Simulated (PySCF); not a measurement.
# Run report: Ag⁺, atomic calculation

Ag⁺, configuration 1s2 2s2 2p6 3s2 3p6 3d10 4s2 4p6 4d9 5s1, multiplicity 1. Computed at this level: unrestricted PBE0, x2c-QZVPPall, spin-free X2C-1e, Gaussian nucleus (PySCF).

## Results in brief

| quantity | value |
| --- | --- |
| outcome | converged |
| total energy | −5314.6549 hartree |
| ⟨S²⟩ | 1.002 |
| ⟨L²⟩ | 6.01 |
| SCF iterations | 7 |
| hardware | 1 CPU thread, shared host |
| CPU time | 11 s (integrals apart) |

## Notes

The driver held the occupations shell by shell, and empty d levels lie below the filled 5s. The script shown fixes the counts by irreducible representation only, so by itself it can fall to another configuration. This is not the ground configuration of the species. ⟨S²⟩ is 1.00 where a pure state of this multiplicity has 0.00, so the determinant is spin-contaminated.

## The input
```python
from pyscf import gto, scf, dft, mp, cc
import basis_set_exchange as bse
mol = gto.M(atom="Ag 0 0 0", charge=1, spin=0, symmetry="D2h",
            basis=gto.basis.parse(bse.get_basis("x2c-QZVPPall", elements=["Ag"], fmt="nwchem")),
            nucmod="G")
mf = dft.UKS(mol, xc="PBE0").sfx2c1e()
mf.irrep_nelec = {'Ag': (8, 8), 'B1g': (2, 2), 'B2g': (2, 2), 'B3g': (2, 2), 'B1u': (3, 3), 'B2u': (3, 3), 'B3u': (3, 3)}
mf.kernel()
```

The script is an equivalent of what the driver set up; the driver started from orbitals of its own, so the log can be shorter than this script's would be, and it computed the properties (radii, ⟨L²⟩, response) afterwards. It held the occupations shell by shell, which the script's counts by irreducible representation don't always enforce.

## The program's output (extracts)
```
damping factor = 0
level_shift factor = 0
DIIS = <class 'pyscf.scf.diis.CDIIS'>
diis_start_cycle = 1
diis_space = 10
diis_damp = 0
SCF conv_tol = 1e-09
SCF conv_tol_grad = None
number electrons alpha = 23  beta = 23
XC functionals = PBE0
    C. Adamo and V. Barone.,  J. Chem. Phys. 110, 6158 (1999)
    M. Ernzerhof and G. E. Scuseria.,  J. Chem. Phys. 110, 5029 (1999)
cycle= 1 E= -5314.65466601412  delta_E= -0.0178  |g|= 0.0365  |ddm|= 0.307
cycle= 2 E= -5314.65482671405  delta_E= -0.000161  |g|= 0.0173  |ddm|= 0.0596
cycle= 3 E= -5314.65485438657  delta_E= -2.77e-05  |g|= 0.00747  |ddm|= 0.00825
cycle= 4 E= -5314.65486280097  delta_E= -8.41e-06  |g|= 0.000553  |ddm|= 0.00495
cycle= 5 E= -5314.65486295911  delta_E= -1.58e-07  |g|= 9.79e-05  |ddm|= 0.000937
cycle= 6 E= -5314.65486296752  delta_E= -8.41e-09  |g|= 2.64e-05  |ddm|= 0.000227
cycle= 7 E= -5314.6548629678  delta_E= -2.79e-10  |g|= 2.8e-06  |ddm|= 3.98e-05
converged SCF energy = -5314.6548629678  <S^2> = 1.0020753  2S+1 = 2.2379234
```

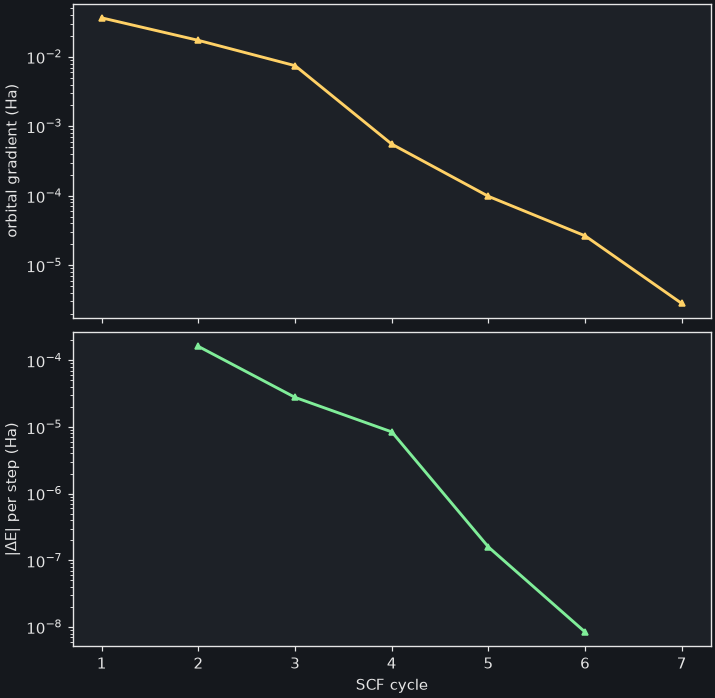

Fig. 1: Convergence: orbital gradient and change of the energy from step to step (the smallest changes aren't drawn) against the SCF cycle. The residual falls at every step. It goes from 0.036 to 2.8×10⁻⁶ in 7 steps.

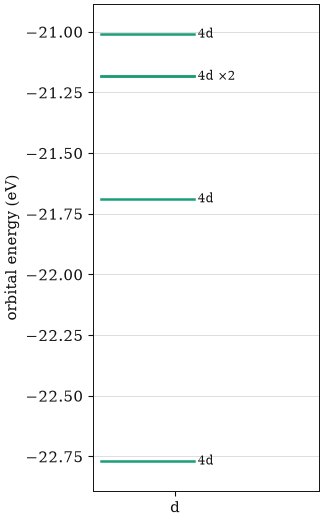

Fig. 2: Orbital energies of the mean field, from the top down to −22.8 eV, by angular momentum; ×n counts the orbitals under one label. The highest filled orbital is 5s at −13.8 eV, the lowest empty one d at −16.5 eV.
